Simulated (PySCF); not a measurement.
## Two runs on BH$_{3}$O$_{3}$

System: BH$_{3}$O$_{3}$.
Method of run A: GIAO PBE0/pcSseg-2 NMR shielding, non-relativistic, gas phase (PySCF 2.14.0).

The geometry comes from this level: PBE0-D3(BJ)/def2-SVP. Text and figures count atoms from 1; the logs count them from 0 in places.

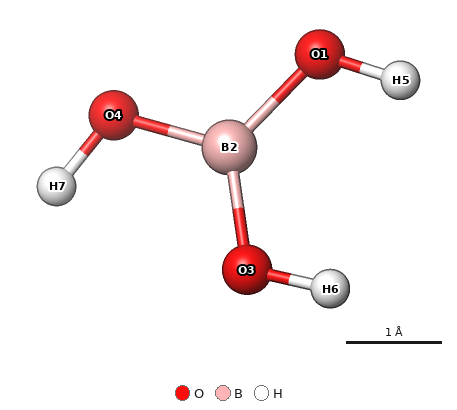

The structure as given in the input (ball-and-stick view, seen at a tilt; atoms are numbered from 1 in the order of the input). Bond lengths as drawn: B–O 1.36 to 1.37 Å and H–O 0.96 Å.

## Input file, run A
```
{"job": {"kind": "nmr", "xc": "PBE0", "basis": "pcSseg-2", "pop": false}, "charge": 0, "multiplicity": 1}
O     -1.097512    -0.661827     0.112879
B      0.101219    -0.013108     0.030848
O      0.274610     1.340257     0.193758
O      1.195299    -0.773426    -0.231370
H     -1.848830    -0.096018     0.298237
H     -0.523156     1.841760     0.372935
H      1.988930    -0.233037    -0.274706
```

The first line tells a small driver script what to run in PySCF; the rest is the geometry in Å.

Hardware: 4 threads of Intel Xeon (Granite Rapids), 32 GiB of memory available, shared host.

## Output (run A)
```
coarse grid: 6208 points
cycle   1  E = -252.1466231519  dE =  6.118e-01  |g| = 1.045e+00  |ddm| = 1.725e+00
cycle   2  E = -251.9683016450  dE =  1.783e-01  |g| = 1.457e+00  |ddm| = 1.131e+00
cycle   3  E = -252.3367261226  dE = -3.684e-01  |g| = 5.265e-02  |ddm| = 6.882e-01
cycle   4  E = -252.3369632876  dE = -2.372e-04  |g| = 3.877e-02  |ddm| = 3.492e-02
cycle   5  E = -252.3372029267  dE = -2.396e-04  |g| = 7.960e-03  |ddm| = 1.712e-02
cycle   6  E = -252.3372132414  dE = -1.031e-05  |g| = 1.272e-03  |ddm| = 4.041e-03
cycle   7  E = -252.3372135168  dE = -2.754e-07  |g| = 5.295e-04  |ddm| = 1.021e-03
final grid: 60952 points
cycle   8  E = -252.3278993216  dE = -8.174e-05  |g| = 4.357e-03  |ddm| = 3.382e-02
cycle   9  E = -252.3278976725  dE =  1.649e-06  |g| = 5.274e-03  |ddm| = 3.732e-03
cycle  10  E = -252.3279021895  dE = -4.517e-06  |g| = 4.918e-04  |ddm| = 2.202e-03
cycle  11  E = -252.3279022232  dE = -3.373e-08  |g| = 2.273e-04  |ddm| = 3.530e-04
cycle  12  E = -252.3279022325  dE = -9.321e-09  |g| = 5.584e-05  |ddm| = 1.258e-04
cycle  13  E = -252.3279022330  dE = -5.049e-10  |g| = 1.331e-05  |ddm| = 2.899e-05
converged SCF energy = -252.3279022330

GIAO shielding tensors (ppm)
atom      isotropic    diamagn.    paramagn.     s11        s22        s33       span
  0 O      248.466     384.357    -135.892    186.813    264.868    293.715    106.902
  1 B       80.813     194.327    -113.513     73.691     82.724     86.026     12.335
  2 O      246.473     387.458    -140.986    190.411    250.442    298.565    108.154
  3 O      251.439     384.255    -132.817    179.987    281.148    293.181    113.195
  4 H       29.339      32.351      -3.013     22.920     25.558     39.538     16.618
  5 H       29.200      32.520      -3.320     22.669     24.983     39.947     17.278
  6 H       28.559      30.911      -2.352     21.895     25.248     38.533     16.638
```

Run B used a changed input.

## The two runs side by side

| quantity | run A | run B |
| --- | --- | --- |
| outcome | converged | converged |
| total energy (hartree) | −252.327902 | −256.288289 |
| HOMO (eV) | −9.26 | −7.66 |
| LUMO (eV) | −0.20 | −0.98 |
| dipole moment (D) | 3.03 | 2.85 |
| shielding of O1 (ppm) | 248.5 | 243.6 |
| shielding of B2 (ppm) | 80.8 | 81.8 |
| shielding of O3 (ppm) | 246.5 | 240.1 |
| shielding of O4 (ppm) | 251.4 | 250.0 |
| shielding of H5 (ppm) | 29.3 | 29.5 |
| shielding of H6 (ppm) | 29.2 | 29.3 |
| shielding of H7 (ppm) | 28.6 | 28.8 |
| SCF iterations | 13 | 14 |
| basis functions | 186 | 186 |
| wall time (shared host) | 4.7 s | 5.2 s |

What was changed in the input?

The change (lines with − go, lines with + come):
```diff
-"xc": "PBE0"
+"xc": "KT2"
```

The total energies belong to different methods, so their difference says nothing on which is more stable or more accurate. The HOMO goes from −9.26 to −7.66 eV. The LUMO goes from −0.20 to −0.98 eV. The dipole moment goes from 3.03 to 2.85 D. Of all shieldings, the largest change is that of O3, by −6.4 ppm. The functional changes from PBE0 to KT2. Exact exchange removes part of the self-interaction error of semilocal functionals, which pushes filled and empty levels apart. The SCF takes 14 iterations against 13.

## Output (run B)
```
coarse grid: 6208 points
cycle   1  E = -255.9698256279  dE =  7.003e-01  |g| = 1.308e+00  |ddm| = 1.718e+00
cycle   2  E = -255.2093493356  dE =  7.605e-01  |g| = 2.345e+00  |ddm| = 1.895e+00
cycle   3  E = -256.2705594921  dE = -1.061e+00  |g| = 1.146e-01  |ddm| = 1.426e+00
cycle   4  E = -256.2698447295  dE =  7.148e-04  |g| = 1.400e-01  |ddm| = 1.169e-01
cycle   5  E = -256.2733470849  dE = -3.502e-03  |g| = 8.563e-03  |ddm| = 5.947e-02
cycle   6  E = -256.2733561314  dE = -9.047e-06  |g| = 4.327e-03  |ddm| = 5.566e-03
cycle   7  E = -256.2733587560  dE = -2.625e-06  |g| = 2.394e-03  |ddm| = 3.055e-03
final grid: 60952 points
cycle   8  E = -256.2882817912  dE = -3.296e-04  |g| = 6.294e-03  |ddm| = 6.582e-02
cycle   9  E = -256.2882667177  dE =  1.507e-05  |g| = 1.097e-02  |ddm| = 7.882e-03
cycle  10  E = -256.2882882035  dE = -2.149e-05  |g| = 1.408e-03  |ddm| = 5.081e-03
cycle  11  E = -256.2882885065  dE = -3.031e-07  |g| = 6.163e-04  |ddm| = 1.102e-03
cycle  12  E = -256.2882885777  dE = -7.115e-08  |g| = 1.912e-04  |ddm| = 4.085e-04
cycle  13  E = -256.2882885839  dE = -6.262e-09  |g| = 5.144e-05  |ddm| = 1.086e-04
cycle  14  E = -256.2882885843  dE = -4.241e-10  |g| = 1.720e-05  |ddm| = 3.018e-05
converged SCF energy = -256.2882885843

GIAO shielding tensors (ppm)
atom      isotropic    diamagn.    paramagn.     s11        s22        s33       span
  0 O      243.551     381.652    -138.101    186.618    254.476    289.559    102.941
  1 B       81.849     194.929    -113.079     75.886     84.493     85.170      9.284
  2 O      240.082     384.891    -144.809    188.173    238.082    293.990    105.817
  3 O      250.034     381.598    -131.563    183.877    276.386    289.839    105.962
  4 H       29.515      32.371      -2.856     23.473     25.830     39.240     15.767
  5 H       29.349      32.570      -3.221     23.188     25.180     39.678     16.490
  6 H       28.755      30.964      -2.208     22.393     25.540     38.332     15.940
```
